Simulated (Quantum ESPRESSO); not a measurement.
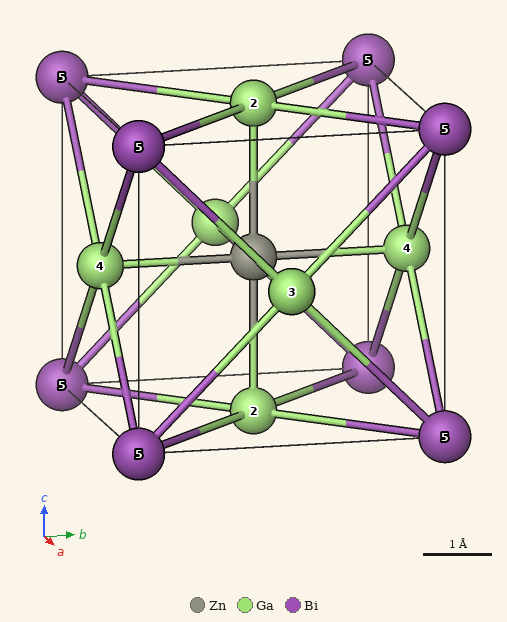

*The structure as given in the input (ball-and-stick view of the cell of the calculation, seen slightly off an axis; atoms are numbered from 1 in the order of the input). An atom can appear more than once, as a periodic image.*

## ZnGa$_{3}$Bi: relaxation of cell and atoms (part 1 of 2)

The run: relaxation of cell and atoms of ZnGa$_{3}$Bi (Pm-3m, 5 atoms in the cell). Method and program: Kohn-Sham DFT of a periodic cell, PW91 with D2, JTH 2.0 LDA, no spin polarisation (Quantum ESPRESSO 7.5).

The structure was made by swapping elements on the sites of another compound; it need not be a known phase.

Input file:
```
&CONTROL
  calculation = 'vc-relax'
  prefix = 'pwscf'
  outdir = './tmp'
  pseudo_dir = './pseudo'
  tprnfor = .true.
  tstress = .true.
  disk_io = 'low'
  nstep = 40
  forc_conv_thr = 0.0004
  etot_conv_thr = 1d-05
/
&SYSTEM
  ibrav = 0
  nat = 5
  ntyp = 3
  ecutwfc = 36
  ecutrho = 216
  nbnd = 44
  input_dft = 'pw91'
  occupations = 'smearing'
  smearing = 'mv'
  degauss = 0.00999582
  vdw_corr = 'grimme-d2'
/
&ELECTRONS
  conv_thr = 1d-09
  electron_maxstep = 120
  mixing_beta = 0.5
/
&IONS
  ion_dynamics = 'bfgs'
/
&CELL
  cell_dynamics = 'bfgs'
  press = 0
  press_conv_thr = 0.3
/
ATOMIC_SPECIES
Zn    65.3800 Zn.LDA_PW-JTH.UPF
Ga    69.7230 Ga.LDA_PW-JTH.UPF
Bi   208.9804 Bi.LDA_PW-JTH.UPF
CELL_PARAMETERS angstrom
   4.7113867100    0.0000000000    0.0000000000
   0.0000000000    4.7113867100    0.0000000000
   0.0000000000    0.0000000000    4.7113867100
ATOMIC_POSITIONS crystal
Zn     0.5000000000    0.5000000000    0.5000000000
Ga     0.5000000000    0.5000000000    0.0000000000
Ga     0.0000000000    0.5000000000    0.5000000000
Ga     0.5000000000    0.0000000000    0.5000000000
Bi     0.0000000000    0.0000000000    0.0000000000
K_POINTS automatic
5 5 5 0 0 0
```

Command:
```bash
OMP_NUM_THREADS=1 pw.x -in pw.in > pw.out
```

The program's output:
```
This program is part of the open-source Quantum ESPRESSO suite
     for quantum simulation of materials; please cite
         "P. Giannozzi et al., J. Phys.:Condens. Matter 21 395502 (2009);
         "P. Giannozzi et al., J. Phys.:Condens. Matter 29 465901 (2017);
         "P. Giannozzi et al., J. Chem. Phys. 152 154105 (2020);
          URL
     in publications or presentations arising from this work. More details at

     file Zn.LDA_PW-JTH.UPF: wavefunction(s)  0S 0P 0P 3D 0D renormalized
     file Ga.LDA_PW-JTH.UPF: wavefunction(s)  0S 4P 0P 3D 0D renormalized
     file Bi.LDA_PW-JTH.UPF: wavefunction(s)  6S 0S 6P 0P 5D 0D renormalized

     IMPORTANT: XC functional enforced from input :
     Exchange-correlation= PW91
                           (   1   4   2   2   0   0   0)
     Any further DFT definition will be discarded
     Please, verify this is what you really want

     Message from routine setup:
     using ibrav=0 with symmetry is DISCOURAGED, use correct ibrav instead

     G-vector sticks info
     --------------------
     sticks:   dense  smooth     PW     G-vecs:    dense   smooth      PW
     Sum        1361     901    261                37705    20479    3239

     Using Slab Decomposition

     bravais-lattice index     =            0
     lattice parameter (alat)  =       8.9032  a.u.
     unit-cell volume          =     705.7370 (a.u.)^3
     number of atoms/cell      =            5
     number of atomic types    =            3
     number of electrons       =        66.00
     number of Kohn-Sham states=           44
     kinetic-energy cutoff     =      36.0000  Ry
     charge density cutoff     =     216.0000  Ry
     scf convergence threshold =      1.0E-09
     mixing beta               =       0.5000
     number of iterations used =            8  plain     mixing
     energy convergence thresh.=      1.0E-05
     force convergence thresh. =      4.0E-04
     press convergence thresh. =      3.0E-01
     Exchange-correlation= PW91
                           (   1   4   2   2   0   0   0)
     nstep                     =           40

     celldm(1)=   8.903231  celldm(2)=   0.000000  celldm(3)=   0.000000
     celldm(4)=   0.000000  celldm(5)=   0.000000  celldm(6)=   0.000000

     crystal axes: (cart. coord. in units of alat)
               a(1) = (   1.000000   0.000000   0.000000 )
               a(2) = (   0.000000   1.000000   0.000000 )
               a(3) = (   0.000000   0.000000   1.000000 )

     reciprocal axes: (cart. coord. in units 2 pi/alat)
               b(1) = (  1.000000  0.000000  0.000000 )
               b(2) = (  0.000000  1.000000  0.000000 )
               b(3) = (  0.000000  0.000000  1.000000 )

     PseudoPot. # 1 for Zn read from file:
     Zn.LDA_PW-JTH.UPF
     Pseudo is Projector augmented-wave + core cor, Zval = 12.0
     Generated using ATOMPAW code
     Shape of augmentation charge: SINC**2
     Using radial grid of 1049 points,  6 beta functions with:
                l(1) =   0
                l(2) =   0
                l(3) =   1
                l(4) =   1
                l(5) =   2
                l(6) =   2
     Q(r) pseudized with 0 coefficients

     PseudoPot. # 2 for Ga read from file:
     Ga.LDA_PW-JTH.UPF
     Pseudo is Projector augmented-wave + core cor, Zval = 13.0
     Generated using ATOMPAW code
     Shape of augmentation charge: BESSEL
     Using radial grid of 1052 points,  6 beta functions with:
                l(1) =   0
                l(2) =   0
                l(3) =   1
                l(4) =   1
                l(5) =   2
                l(6) =   2
     Q(r) pseudized with 0 coefficients

     PseudoPot. # 3 for Bi read from file:
     Bi.LDA_PW-JTH.UPF
     Pseudo is Projector augmented-wave + core cor, Zval = 15.0
     Generated using ATOMPAW code
     Shape of augmentation charge: BESSEL
     Using radial grid of 1131 points,  6 beta functions with:
                l(1) =   0
                l(2) =   0
                l(3) =   1
                l(4) =   1
                l(5) =   2
                l(6) =   2
     Q(r) pseudized with 0 coefficients

     atomic species   valence    mass     pseudopotential
     Zn               12.00    65.38000     Zn( 1.00)
     Ga               13.00    69.72300     Ga( 1.00)
     Bi               15.00   208.98040     Bi( 1.00)

     48 Sym. Ops., with inversion, found

   Cartesian axes

     site n.     atom                  positions (alat units)
         1        Zn     tau(   1) = (   0.5000000   0.5000000   0.5000000  )
         2        Ga     tau(   2) = (   0.5000000   0.5000000   0.0000000  )
         3        Ga     tau(   3) = (   0.0000000   0.5000000   0.5000000  )
         4        Ga     tau(   4) = (   0.5000000   0.0000000   0.5000000  )
         5        Bi     tau(   5) = (   0.0000000   0.0000000   0.0000000  )

     -------------------------------------------------
     Parameters for Dispersion (Grimme-D2) Correction:
     -------------------------------------------------
       atom      VdW radius       C_6

        Zn         2.952        374.666
        Ga         3.118        589.405
        Bi         3.586       2204.274

     number of k points=    10  Marzari-Vanderbilt smearing, width (Ry)=  0.0100
                       cart. coord. in units 2pi/alat
        k(    1) = (   0.0000000   0.0000000   0.0000000), wk =   0.0160000
        k(    2) = (   0.0000000   0.0000000   0.2000000), wk =   0.0960000
        k(    3) = (   0.0000000   0.0000000   0.4000000), wk =   0.0960000
        k(    4) = (   0.0000000   0.2000000   0.2000000), wk =   0.1920000
        k(    5) = (   0.0000000   0.2000000   0.4000000), wk =   0.3840000
        k(    6) = (   0.0000000   0.4000000   0.4000000), wk =   0.1920000
        k(    7) = (   0.2000000   0.2000000   0.2000000), wk =   0.1280000
        k(    8) = (   0.2000000   0.2000000   0.4000000), wk =   0.3840000
        k(    9) = (   0.2000000   0.4000000   0.4000000), wk =   0.3840000
        k(   10) = (   0.4000000   0.4000000   0.4000000), wk =   0.1280000

     Dense  grid:    37705 G-vectors     FFT dimensions: (  45,  45,  45)

     Smooth grid:    20479 G-vectors     FFT dimensions: (  36,  36,  36)

     Initial potential from superposition of free atoms

     starting charge      65.9924, renormalised to      66.0000
     Starting wfcs are   90 randomized atomic wfcs

     Self-consistent Calculation

     iteration #  1     ecut=    36.00 Ry     beta= 0.50
     Davidson diagonalization with overlap
     ethr =  1.00E-02,  avg # of iterations =  7.1

     Threshold (ethr) on eigenvalues was too large:
     Diagonalizing with lowered threshold

     Davidson diagonalization with overlap
     ethr =  1.45E-04,  avg # of iterations =  7.1

     total energy              =   -1991.19844364 Ry
     estimated scf accuracy    <       0.10101570 Ry

     iteration #  2     ecut=    36.00 Ry     beta= 0.50
     Davidson diagonalization with overlap
     ethr =  1.53E-04,  avg # of iterations =  3.5

     total energy              =   -1991.24487273 Ry
     estimated scf accuracy    <       0.05379393 Ry

     iteration #  3     ecut=    36.00 Ry     beta= 0.50
     Davidson diagonalization with overlap
     ethr =  8.15E-05,  avg # of iterations =  2.9

     total energy              =   -1991.26753442 Ry
     estimated scf accuracy    <       0.00189368 Ry

     iteration #  4     ecut=    36.00 Ry     beta= 0.50
     Davidson diagonalization with overlap
     ethr =  2.87E-06,  avg # of iterations =  7.0

     total energy              =   -1991.26772002 Ry
     estimated scf accuracy    <       0.00058091 Ry

     iteration #  5     ecut=    36.00 Ry     beta= 0.50
     Davidson diagonalization with overlap
     ethr =  8.80E-07,  avg # of iterations =  2.0

     total energy              =   -1991.26775815 Ry
     estimated scf accuracy    <       0.00006820 Ry

     iteration #  6     ecut=    36.00 Ry     beta= 0.50
     Davidson diagonalization with overlap
     ethr =  1.03E-07,  avg # of iterations =  4.5

     total energy              =   -1991.26779502 Ry
     estimated scf accuracy    <       0.00000835 Ry

     iteration #  7     ecut=    36.00 Ry     beta= 0.50
     Davidson diagonalization with overlap
     ethr =  1.27E-08,  avg # of iterations =  4.4

     total energy              =   -1991.26780088 Ry
     estimated scf accuracy    <       0.00000048 Ry

     iteration #  8     ecut=    36.00 Ry     beta= 0.50
     Davidson diagonalization with overlap
     ethr =  7.21E-10,  avg # of iterations =  4.6

     total energy              =   -1991.26780084 Ry
     estimated scf accuracy    <       0.00000018 Ry

     iteration #  9     ecut=    36.00 Ry     beta= 0.50
     Davidson diagonalization with overlap
     ethr =  2.66E-10,  avg # of iterations =  3.9

     total energy              =   -1991.26780097 Ry
     estimated scf accuracy    <       0.00000008 Ry

     iteration # 10     ecut=    36.00 Ry     beta= 0.50
     Davidson diagonalization with overlap
     ethr =  1.27E-10,  avg # of iterations =  3.0

     total energy              =   -1991.26780099 Ry
     estimated scf accuracy    <          2.3E-09 Ry

[... 94 further cycles ...]
     iteration #  3     ecut=    36.00 Ry     beta= 0.50
     Davidson diagonalization with overlap
     ethr =  1.61E-04,  avg # of iterations =  2.2

     total energy              =   -1991.28630758 Ry
     estimated scf accuracy    <       0.00254273 Ry

     iteration #  4     ecut=    36.00 Ry     beta= 0.50
     Davidson diagonalization with overlap
     ethr =  3.85E-06,  avg # of iterations =  4.4

     total energy              =   -1991.28733436 Ry
     estimated scf accuracy    <       0.00044549 Ry

     iteration #  5     ecut=    36.00 Ry     beta= 0.50
     Davidson diagonalization with overlap
     ethr =  6.75E-07,  avg # of iterations =  2.6

     total energy              =   -1991.28738737 Ry
     estimated scf accuracy    <       0.00006018 Ry

     iteration #  6     ecut=    36.00 Ry     beta= 0.50
     Davidson diagonalization with overlap
     ethr =  9.12E-08,  avg # of iterations =  4.3

     total energy              =   -1991.28741355 Ry
     estimated scf accuracy    <       0.00000429 Ry

     iteration #  7     ecut=    36.00 Ry     beta= 0.50
     Davidson diagonalization with overlap
     ethr =  6.50E-09,  avg # of iterations =  4.7

     total energy              =   -1991.28741721 Ry
     estimated scf accuracy    <       0.00000046 Ry

     iteration #  8     ecut=    36.00 Ry     beta= 0.50
     Davidson diagonalization with overlap
     ethr =  6.96E-10,  avg # of iterations =  3.1

     total energy              =   -1991.28741745 Ry
     estimated scf accuracy    <       0.00000002 Ry

     iteration #  9     ecut=    36.00 Ry     beta= 0.50
     Davidson diagonalization with overlap
     ethr =  3.62E-11,  avg # of iterations =  4.7

     total energy              =   -1991.28741746 Ry
     estimated scf accuracy    <          4.6E-09 Ry
```

Time and hardware: the PW91+D2 cell relaxation behind this (5 atoms in its input) took 6.9 min on one thread of AMD EPYC 7R43 (Zen 3). The host was shared with other jobs.
